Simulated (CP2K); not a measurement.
# A look at 80SiO₂–20Na₂O (mol %) glass

An 80SiO₂–20Na₂O (mol %) glass at 2.48 g/cm³. 75 atoms were melted at 4000 K with the pair potential of Pedone and co-workers (2006) and cooled to 300 K at 60 K/ps. After that cell and atoms were relaxed with PBE in CP2K. The frame is the periodic cell; solids at its faces reach over the edge.

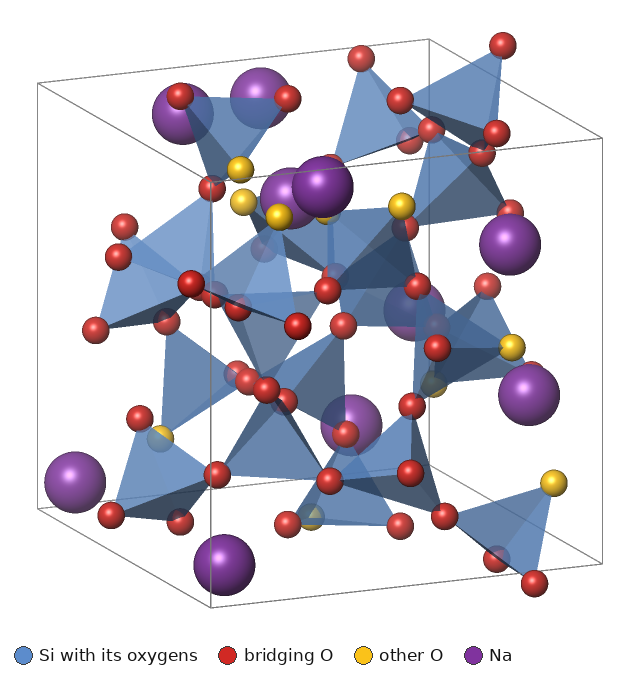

Each solid has a Si atom inside and that atom's oxygens at its corners. 35 of the 45 oxygens (red) bridge: they belong to two or more such atoms. The other 10 (yellow) don't. Neighbouring polyhedra share one corner each, never an edge. From a yellow oxygen the nearest Na is 2.3 Å away on average, from a red one 3.1 Å: Na sits where the network is cut.

Unless a measurement is named, the values are calculated.

Cost of the run (CP2K, relaxation, PBE, Na2Si4O9, 75 atoms, k-mesh 1×1×1, basis DZVP-MOLOPT-SR-GTH): 5.2 min of wall time on 8 MPI ranks of Intel Xeon 6975P-C (Granite Rapids), shared host.
